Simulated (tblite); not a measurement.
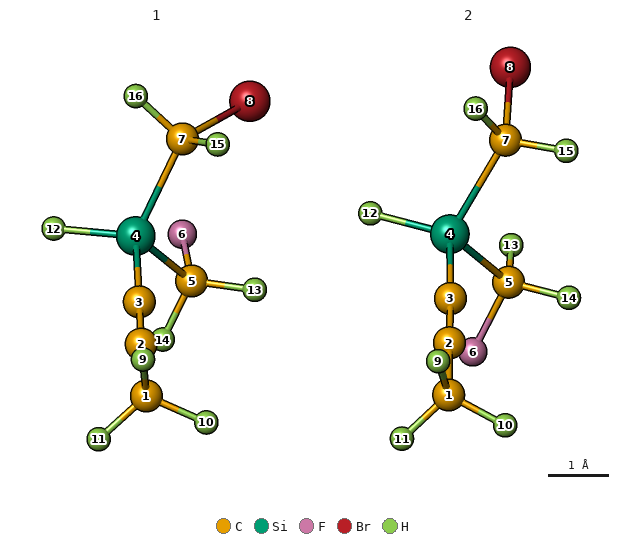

Two geometries of C₅H₈BrFSi, drawn at one scale. One is the start of a relaxation, the other its converged end. The picture is a ball-and-stick view, seen from a free direction.

All numbers below come from GFN2-xTB geometry optimisation, gas phase (tblite). 

**Which one is relaxed?**

Structure 2 is the relaxed one. The atom that moves furthest after the best rigid fit is F6 (2.14 Å). By element the largest moves are F 2.14 Å, H 1.81 Å, Br 1.04 Å, C 0.22 Å, Si 0.05 Å. Among the contacts that change: Si4–C5 1.867 → 1.920 Å, C1–C2 1.485 → 1.442 Å, C7–Br8 1.926 → 1.956 Å, C1–H9 1.115 → 1.090 Å. Among the angles between lasting bonds that change: Si4–C5–H14 105.6° → 112.8°, C3–Si4–H12 107.4° → 113.5°, F6–C5–H13 112.0° → 106.2°. Among other motions, groups turn about Si4–C5 by about 120°, Si4–C7 by about 45°. The energy falls by 0.493 eV in 161 geometry steps.

Cost: the GFN2-xTB geometry optimisation behind this (16 atoms in its input) took 1.4 s (wall time) on one thread of Arm Neoverse V1, with a peak memory of 0.18 GiB. The host was shared with other jobs.
